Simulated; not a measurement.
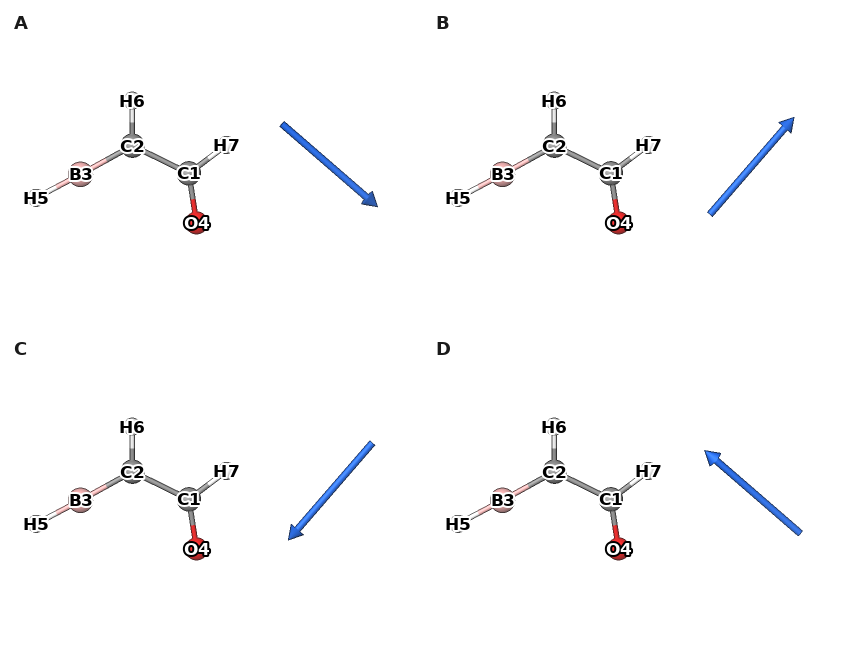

The same molecule four times, each with an arrow. The geometry was computed by an optimisation with PBE0-D4/def2-TZVP. No frequency run is at hand to confirm it as a minimum. Method: RKS PBE0-D4/def2-TZVP.

**Which arrow points along the dipole moment, from the negative to the positive end?**

D. The dipole moment is 3.42 D; it points from the side of O4 to the side of H5, H6 (the outermost atoms at the two ends).

Run time: the PBE0-D4/def2-TZVP run behind this (7 atoms in its input) took 53 s (wall time) on 2 threads of Arm Neoverse V2. The host was shared, and the program was a development build.
